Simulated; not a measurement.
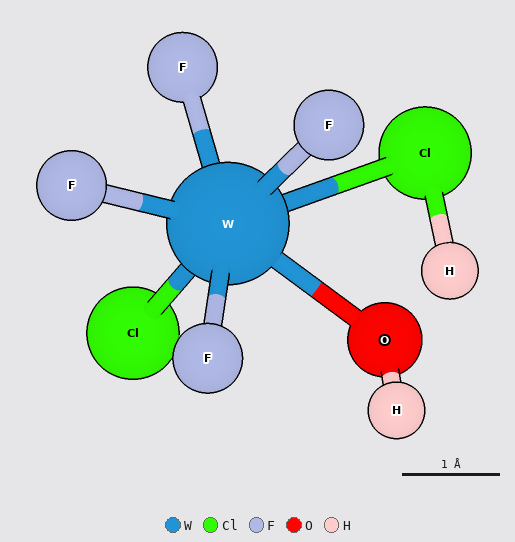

*The starting structure (ball-and-stick view, seen at a tilt). Sticks mark near contacts.*

## WH2Cl2OF4: molecular dynamics (part 1 of 3)

The run: molecular dynamics of WH2Cl2OF4. Method and program: RKS PBE/def2-SVP.

It belongs to a series of runs on one base structure; here: dynamics from the highest image of the converged band.

## Log
```
Engine: dft, aarch64-unknown-linux-gnu
Functional definition: PBE
  parameter kappa = 0.804
  parameter beta = 0.06672455060314922
  exchange = pbe_x(kappa = kappa, mu = beta*pi^2/3)
  correlation = pbe_c(beta = beta)
1548 factors; their error is unknown
mean field evaluation 1: about -39770.7422 eV, gradient 9.2e1 eV
mean field evaluation 2: about -39503.9402 eV, gradient 3.3e2 eV
mean field evaluation 4: about -39782.1964 eV, gradient 4.5e1 eV
mean field evaluation 8: about -39786.0985 eV, gradient 6.5e-1 eV
mean field evaluation 16: about -39786.0098 eV, gradient 1.8e-2 eV
mean field -39786.00985002 eV, -1462.1088940622 hartree, gradient 4.7e-5 eV, S^2 0.000000; 0 other end points of the search recorded, 0 dependent functions left out
the calculation of the forces begins
reference -39786.00992167 eV, -1462.1088966954 hartree; 47, 47 occupied and 101, 101 virtual orbitals, 1548 factors
md step     0: t =     0.00 fs  T =   100.0 K  F+E_penalty+E_count = -39786.00985002 eV  E_kin = 0.103408 eV  conserved = -39785.90644202 eV  (35 SCF iters)
these checks for a lower state are left out or cut short: starts, cluster_reference, orbital_swaps, neighbouring_geometries, increment
1548 factors; their error is unknown
mean field -39786.00921872 eV, -1462.1088708623 hartree, gradient 1.5e-5 eV, S^2 0.000000; 0 other end points of the search recorded, 0 dependent functions left out
the calculation of the forces begins
reference -39786.00929040 eV, -1462.1088734965 hartree; 47, 47 occupied and 101, 101 virtual orbitals, 1548 factors
md step     1: t =     0.50 fs  T =    99.4 K  F+E_penalty+E_count = -39786.00921872 eV  E_kin = 0.102782 eV  conserved = -39785.90643712 eV  (34 SCF iters)
[... from here on the SCF iterations and repeated set-up lines of each step are left out, up to the last step ...]
md step     2: t =     1.00 fs  T =    97.7 K  F+E_penalty+E_count = -39786.00744845 eV  E_kin = 0.101025 eV  conserved = -39785.90642377 eV  (34 SCF iters)
md step     3: t =     1.50 fs  T =    95.1 K  F+E_penalty+E_count = -39786.00474848 eV  E_kin = 0.098341 eV  conserved = -39785.90640732 eV  (34 SCF iters)
md step     4: t =     2.00 fs  T =    91.9 K  F+E_penalty+E_count = -39786.00137669 eV  E_kin = 0.094983 eV  conserved = -39785.90639374 eV  (33 SCF iters)
md step     5: t =     2.50 fs  T =    88.2 K  F+E_penalty+E_count = -39785.99754887 eV  E_kin = 0.091162 eV  conserved = -39785.90638664 eV  (34 SCF iters)
md step     6: t =     3.00 fs  T =    84.1 K  F+E_penalty+E_count = -39785.99338387 eV  E_kin = 0.086999 eV  conserved = -39785.90638455 eV  (34 SCF iters)
md step     7: t =     3.50 fs  T =    79.8 K  F+E_penalty+E_count = -39785.98891619 eV  E_kin = 0.082531 eV  conserved = -39785.90638485 eV  (34 SCF iters)
md step     8: t =     4.00 fs  T =    75.2 K  F+E_penalty+E_count = -39785.98415376 eV  E_kin = 0.077772 eV  conserved = -39785.90638149 eV  (34 SCF iters)
md step     9: t =     4.50 fs  T =    70.4 K  F+E_penalty+E_count = -39785.97915936 eV  E_kin = 0.072788 eV  conserved = -39785.90637157 eV  (34 SCF iters)
md step    10: t =     5.00 fs  T =    65.5 K  F+E_penalty+E_count = -39785.97409748 eV  E_kin = 0.067743 eV  conserved = -39785.90635494 eV  (33 SCF iters)
md step    11: t =     5.50 fs  T =    60.8 K  F+E_penalty+E_count = -39785.96923123 eV  E_kin = 0.062896 eV  conserved = -39785.90633558 eV  (34 SCF iters)
md step    12: t =     6.00 fs  T =    56.6 K  F+E_penalty+E_count = -39785.96486552 eV  E_kin = 0.058547 eV  conserved = -39785.90631862 eV  (34 SCF iters)
md step    13: t =     6.50 fs  T =    53.1 K  F+E_penalty+E_count = -39785.96126689 eV  E_kin = 0.054958 eV  conserved = -39785.90630876 eV  (34 SCF iters)
md step    14: t =     7.00 fs  T =    50.6 K  F+E_penalty+E_count = -39785.95859030 eV  E_kin = 0.052282 eV  conserved = -39785.90630837 eV  (34 SCF iters)
md step    15: t =     7.50 fs  T =    48.9 K  F+E_penalty+E_count = -39785.95684116 eV  E_kin = 0.050524 eV  conserved = -39785.90631692 eV  (34 SCF iters)
md step    16: t =     8.00 fs  T =    47.9 K  F+E_penalty+E_count = -39785.95588532 eV  E_kin = 0.049554 eV  conserved = -39785.90633094 eV  (34 SCF iters)
md step    17: t =     8.50 fs  T =    47.5 K  F+E_penalty+E_count = -39785.95550366 eV  E_kin = 0.049158 eV  conserved = -39785.90634536 eV  (34 SCF iters)
md step    18: t =     9.00 fs  T =    47.5 K  F+E_penalty+E_count = -39785.95547115 eV  E_kin = 0.049116 eV  conserved = -39785.90635563 eV  (34 SCF iters)
md step    19: t =     9.50 fs  T =    47.6 K  F+E_penalty+E_count = -39785.95562849 eV  E_kin = 0.049269 eV  conserved = -39785.90635908 eV  (34 SCF iters)
md step    20: t =    10.00 fs  T =    47.9 K  F+E_penalty+E_count = -39785.95591829 eV  E_kin = 0.049561 eV  conserved = -39785.90635737 eV  (38 SCF iters)
md step    21: t =    10.50 fs  T =    48.4 K  F+E_penalty+E_count = -39785.95636433 eV  E_kin = 0.050010 eV  conserved = -39785.90635449 eV  (34 SCF iters)
md step    22: t =    11.00 fs  T =    49.0 K  F+E_penalty+E_count = -39785.95700764 eV  E_kin = 0.050652 eV  conserved = -39785.90635520 eV  (34 SCF iters)
md step    23: t =    11.50 fs  T =    49.8 K  F+E_penalty+E_count = -39785.95783191 eV  E_kin = 0.051469 eV  conserved = -39785.90636265 eV  (34 SCF iters)
md step    24: t =    12.00 fs  T =    50.6 K  F+E_penalty+E_count = -39785.95872023 eV  E_kin = 0.052345 eV  conserved = -39785.90637547 eV  (34 SCF iters)
md step    25: t =    12.50 fs  T =    51.3 K  F+E_penalty+E_count = -39785.95947466 eV  E_kin = 0.053086 eV  conserved = -39785.90638902 eV  (34 SCF iters)
md step    26: t =    13.00 fs  T =    51.7 K  F+E_penalty+E_count = -39785.95988889 eV  E_kin = 0.053492 eV  conserved = -39785.90639721 eV  (34 SCF iters)
md step    27: t =    13.50 fs  T =    51.7 K  F+E_penalty+E_count = -39785.95983987 eV  E_kin = 0.053444 eV  conserved = -39785.90639602 eV  (34 SCF iters)
md step    28: t =    14.00 fs  T =    51.2 K  F+E_penalty+E_count = -39785.95935100 eV  E_kin = 0.052966 eV  conserved = -39785.90638504 eV  (34 SCF iters)
md step    29: t =    14.50 fs  T =    50.5 K  F+E_penalty+E_count = -39785.95859853 eV  E_kin = 0.052231 eV  conserved = -39785.90636761 eV  (34 SCF iters)
md step    30: t =    15.00 fs  T =    49.8 K  F+E_penalty+E_count = -39785.95785939 eV  E_kin = 0.051510 eV  conserved = -39785.90634928 eV  (34 SCF iters)
md step    31: t =    15.50 fs  T =    49.4 K  F+E_penalty+E_count = -39785.95742443 eV  E_kin = 0.051088 eV  conserved = -39785.90633625 eV  (35 SCF iters)
md step    32: t =    16.00 fs  T =    49.5 K  F+E_penalty+E_count = -39785.95750755 eV  E_kin = 0.051177 eV  conserved = -39785.90633104 eV  (34 SCF iters)
md step    33: t =    16.50 fs  T =    50.1 K  F+E_penalty+E_count = -39785.95819097 eV  E_kin = 0.051856 eV  conserved = -39785.90633487 eV  (34 SCF iters)
md step    34: t =    17.00 fs  T =    51.3 K  F+E_penalty+E_count = -39785.95941351 eV  E_kin = 0.053068 eV  conserved = -39785.90634525 eV  (34 SCF iters)
md step    35: t =    17.50 fs  T =    52.9 K  F+E_penalty+E_count = -39785.96101148 eV  E_kin = 0.054654 eV  conserved = -39785.90635721 eV  (34 SCF iters)
md step    36: t =    18.00 fs  T =    54.6 K  F+E_penalty+E_count = -39785.96279362 eV  E_kin = 0.056428 eV  conserved = -39785.90636585 eV  (34 SCF iters)
md step    37: t =    18.50 fs  T =    56.3 K  F+E_penalty+E_count = -39785.96461846 eV  E_kin = 0.058250 eV  conserved = -39785.90636864 eV  (34 SCF iters)
md step    38: t =    19.00 fs  T =    58.1 K  F+E_penalty+E_count = -39785.96643839 eV  E_kin = 0.060073 eV  conserved = -39785.90636587 eV  (34 SCF iters)
md step    39: t =    19.50 fs  T =    59.9 K  F+E_penalty+E_count = -39785.96829060 eV  E_kin = 0.061929 eV  conserved = -39785.90636187 eV  (34 SCF iters)
md step    40: t =    20.00 fs  T =    61.8 K  F+E_penalty+E_count = -39785.97023208 eV  E_kin = 0.063870 eV  conserved = -39785.90636214 eV  (34 SCF iters)
md step    41: t =    20.50 fs  T =    63.7 K  F+E_penalty+E_count = -39785.97225422 eV  E_kin = 0.065884 eV  conserved = -39785.90637056 eV  (34 SCF iters)
md step    42: t =    21.00 fs  T =    65.6 K  F+E_penalty+E_count = -39785.97422430 eV  E_kin = 0.067838 eV  conserved = -39785.90638670 eV  (34 SCF iters)
md step    43: t =    21.50 fs  T =    67.2 K  F+E_penalty+E_count = -39785.97589224 eV  E_kin = 0.069487 eV  conserved = -39785.90640569 eV  (35 SCF iters)
md step    44: t =    22.00 fs  T =    68.2 K  F+E_penalty+E_count = -39785.97696498 eV  E_kin = 0.070544 eV  conserved = -39785.90642059 eV  (33 SCF iters)
md step    45: t =    22.50 fs  T =    68.5 K  F+E_penalty+E_count = -39785.97721326 eV  E_kin = 0.070788 eV  conserved = -39785.90642571 eV  (34 SCF iters)
md step    46: t =    23.00 fs  T =    67.8 K  F+E_penalty+E_count = -39785.97655938 eV  E_kin = 0.070140 eV  conserved = -39785.90641911 eV  (34 SCF iters)
md step    47: t =    23.50 fs  T =    66.4 K  F+E_penalty+E_count = -39785.97510710 eV  E_kin = 0.068704 eV  conserved = -39785.90640309 eV  (34 SCF iters)
md step    48: t =    24.00 fs  T =    64.5 K  F+E_penalty+E_count = -39785.97310554 eV  E_kin = 0.066722 eV  conserved = -39785.90638341 eV  (34 SCF iters)
md step    49: t =    24.50 fs  T =    62.4 K  F+E_penalty+E_count = -39785.97086566 eV  E_kin = 0.064500 eV  conserved = -39785.90636560 eV  (34 SCF iters)
md step    50: t =    25.00 fs  T =    60.3 K  F+E_penalty+E_count = -39785.96866945 eV  E_kin = 0.062316 eV  conserved = -39785.90635377 eV  (33 SCF iters)
md step    51: t =    25.50 fs  T =    58.4 K  F+E_penalty+E_count = -39785.96670411 eV  E_kin = 0.060355 eV  conserved = -39785.90634930 eV  (34 SCF iters)
md step    52: t =    26.00 fs  T =    56.8 K  F+E_penalty+E_count = -39785.96504332 eV  E_kin = 0.058693 eV  conserved = -39785.90635007 eV  (34 SCF iters)
md step    53: t =    26.50 fs  T =    55.4 K  F+E_penalty+E_count = -39785.96368044 eV  E_kin = 0.057329 eV  conserved = -39785.90635183 eV  (34 SCF iters)
md step    54: t =    27.00 fs  T =    54.4 K  F+E_penalty+E_count = -39785.96259522 eV  E_kin = 0.056245 eV  conserved = -39785.90635006 eV  (34 SCF iters)
md step    55: t =    27.50 fs  T =    53.7 K  F+E_penalty+E_count = -39785.96182217 eV  E_kin = 0.055480 eV  conserved = -39785.90634179 eV  (34 SCF iters)
md step    56: t =    28.00 fs  T =    53.3 K  F+E_penalty+E_count = -39785.96148771 eV  E_kin = 0.055158 eV  conserved = -39785.90632952 eV  (33 SCF iters)
md step    57: t =    28.50 fs  T =    53.6 K  F+E_penalty+E_count = -39785.96178440 eV  E_kin = 0.055467 eV  conserved = -39785.90631758 eV  (33 SCF iters)
md step    58: t =    29.00 fs  T =    54.7 K  F+E_penalty+E_count = -39785.96289756 eV  E_kin = 0.056586 eV  conserved = -39785.90631163 eV  (33 SCF iters)
md step    59: t =    29.50 fs  T =    56.7 K  F+E_penalty+E_count = -39785.96491438 eV  E_kin = 0.058599 eV  conserved = -39785.90631564 eV  (33 SCF iters)
md step    60: t =    30.00 fs  T =    59.4 K  F+E_penalty+E_count = -39785.96776601 eV  E_kin = 0.061437 eV  conserved = -39785.90632869 eV  (33 SCF iters)
md step    61: t =    30.50 fs  T =    62.8 K  F+E_penalty+E_count = -39785.97124099 eV  E_kin = 0.064895 eV  conserved = -39785.90634557 eV  (33 SCF iters)
md step    62: t =    31.00 fs  T =    66.4 K  F+E_penalty+E_count = -39785.97506540 eV  E_kin = 0.068706 eV  conserved = -39785.90635913 eV  (33 SCF iters)
md step    63: t =    31.50 fs  T =    70.3 K  F+E_penalty+E_count = -39785.97901162 eV  E_kin = 0.072647 eV  conserved = -39785.90636425 eV  (33 SCF iters)
md step    64: t =    32.00 fs  T =    74.1 K  F+E_penalty+E_count = -39785.98298142 eV  E_kin = 0.076622 eV  conserved = -39785.90635955 eV  (37 SCF iters)
md step    65: t =    32.50 fs  T =    78.0 K  F+E_penalty+E_count = -39785.98702971 eV  E_kin = 0.080682 eV  conserved = -39785.90634763 eV  (33 SCF iters)
md step    66: t =    33.00 fs  T =    82.2 K  F+E_penalty+E_count = -39785.99132449 eV  E_kin = 0.084991 eV  conserved = -39785.90633376 eV  (33 SCF iters)
md step    67: t =    33.50 fs  T =    86.8 K  F+E_penalty+E_count = -39785.99606628 eV  E_kin = 0.089743 eV  conserved = -39785.90632344 eV  (33 SCF iters)
md step    68: t =    34.00 fs  T =    91.9 K  F+E_penalty+E_count = -39786.00140336 eV  E_kin = 0.095083 eV  conserved = -39785.90632035 eV  (33 SCF iters)
md step    69: t =    34.50 fs  T =    97.7 K  F+E_penalty+E_count = -39786.00737452 eV  E_kin = 0.101049 eV  conserved = -39785.90632562 eV  (33 SCF iters)
md step    70: t =    35.00 fs  T =   104.0 K  F+E_penalty+E_count = -39786.01389547 eV  E_kin = 0.107558 eV  conserved = -39785.90633743 eV  (33 SCF iters)
md step    71: t =    35.50 fs  T =   110.7 K  F+E_penalty+E_count = -39786.02078906 eV  E_kin = 0.114437 eV  conserved = -39785.90635246 eV  (33 SCF iters)
md step    72: t =    36.00 fs  T =   117.5 K  F+E_penalty+E_count = -39786.02784022 eV  E_kin = 0.121473 eV  conserved = -39785.90636734 eV  (33 SCF iters)
md step    73: t =    36.50 fs  T =   124.2 K  F+E_penalty+E_count = -39786.03484875 eV  E_kin = 0.128468 eV  conserved = -39785.90638111 eV  (33 SCF iters)
md step    74: t =    37.00 fs  T =   130.8 K  F+E_penalty+E_count = -39786.04165119 eV  E_kin = 0.135256 eV  conserved = -39785.90639515 eV  (33 SCF iters)
md step    75: t =    37.50 fs  T =   137.0 K  F+E_penalty+E_count = -39786.04810393 eV  E_kin = 0.141692 eV  conserved = -39785.90641168 eV  (33 SCF iters)
md step    76: t =    38.00 fs  T =   142.8 K  F+E_penalty+E_count = -39786.05404677 eV  E_kin = 0.147615 eV  conserved = -39785.90643134 eV  (33 SCF iters)
md step    77: t =    38.50 fs  T =   147.8 K  F+E_penalty+E_count = -39786.05928914 eV  E_kin = 0.152839 eV  conserved = -39785.90645026 eV  (33 SCF iters)
md step    78: t =    39.00 fs  T =   152.0 K  F+E_penalty+E_count = -39786.06366140 eV  E_kin = 0.157201 eV  conserved = -39785.90645997 eV  (33 SCF iters)
md step    79: t =    39.50 fs  T =   155.4 K  F+E_penalty+E_count = -39786.06713048 eV  E_kin = 0.160679 eV  conserved = -39785.90645170 eV  (33 SCF iters)
md step    80: t =    40.00 fs  T =   158.1 K  F+E_penalty+E_count = -39786.06991490 eV  E_kin = 0.163491 eV  conserved = -39785.90642425 eV  (33 SCF iters)
md step    81: t =    40.50 fs  T =   160.6 K  F+E_penalty+E_count = -39786.07249106 eV  E_kin = 0.166102 eV  conserved = -39785.90638914 eV  (33 SCF iters)
md step    82: t =    41.00 fs  T =   163.5 K  F+E_penalty+E_count = -39786.07541991 eV  E_kin = 0.169053 eV  conserved = -39785.90636719 eV  (33 SCF iters)
md step    83: t =    41.50 fs  T =   167.0 K  F+E_penalty+E_count = -39786.07904268 eV  E_kin = 0.172666 eV  conserved = -39785.90637707 eV  (33 SCF iters)
md step    84: t =    42.00 fs  T =   171.0 K  F+E_penalty+E_count = -39786.08321684 eV  E_kin = 0.176795 eV  conserved = -39785.90642170 eV  (33 SCF iters)
md step    85: t =    42.50 fs  T =   174.8 K  F+E_penalty+E_count = -39786.08728396 eV  E_kin = 0.180800 eV  conserved = -39785.90648422 eV  (33 SCF iters)
md step    86: t =    43.00 fs  T =   177.7 K  F+E_penalty+E_count = -39786.09032862 eV  E_kin = 0.183793 eV  conserved = -39785.90653589 eV  (33 SCF iters)
md step    87: t =    43.50 fs  T =   179.0 K  F+E_penalty+E_count = -39786.09160633 eV  E_kin = 0.185055 eV  conserved = -39785.90655182 eV  (36 SCF iters)
md step    88: t =    44.00 fs  T =   178.3 K  F+E_penalty+E_count = -39786.09091853 eV  E_kin = 0.184396 eV  conserved = -39785.90652214 eV  (33 SCF iters)
md step    89: t =    44.50 fs  T =   176.3 K  F+E_penalty+E_count = -39786.08876656 eV  E_kin = 0.182313 eV  conserved = -39785.90645392 eV  (33 SCF iters)
md step    90: t =    45.00 fs  T =   174.0 K  F+E_penalty+E_count = -39786.08624553 eV  E_kin = 0.179879 eV  conserved = -39785.90636638 eV  (33 SCF iters)
md step    91: t =    45.50 fs  T =   172.6 K  F+E_penalty+E_count = -39786.08474657 eV  E_kin = 0.178463 eV  conserved = -39785.90628392 eV  (33 SCF iters)
md step    92: t =    46.00 fs  T =   173.4 K  F+E_penalty+E_count = -39786.08557573 eV  E_kin = 0.179346 eV  conserved = -39785.90622934 eV  (33 SCF iters)
md step    93: t =    46.50 fs  T =   177.3 K  F+E_penalty+E_count = -39786.08959236 eV  E_kin = 0.183373 eV  conserved = -39785.90621954 eV  (33 SCF iters)
md step    94: t =    47.00 fs  T =   184.4 K  F+E_penalty+E_count = -39786.09694653 eV  E_kin = 0.190686 eV  conserved = -39785.90626097 eV  (33 SCF iters)
md step    95: t =    47.50 fs  T =   194.0 K  F+E_penalty+E_count = -39786.10698708 eV  E_kin = 0.200641 eV  conserved = -39785.90634587 eV  (33 SCF iters)
md step    96: t =    48.00 fs  T =   205.0 K  F+E_penalty+E_count = -39786.11839841 eV  E_kin = 0.211948 eV  conserved = -39785.90645010 eV  (33 SCF iters)
```

The PBE/def2-SVP dynamics run behind this (10 atoms in its input) took 9.1 min of wall time on 4 threads of Arm Neoverse V1, with a peak memory of 0.24 GiB. Command: `dft run input.yaml --threads 4 --pin off --max-ram 5120MiB --backend cpu --events-out ev --progress --plain --runs-dir out`. The host was shared with other jobs. The program was a development build.
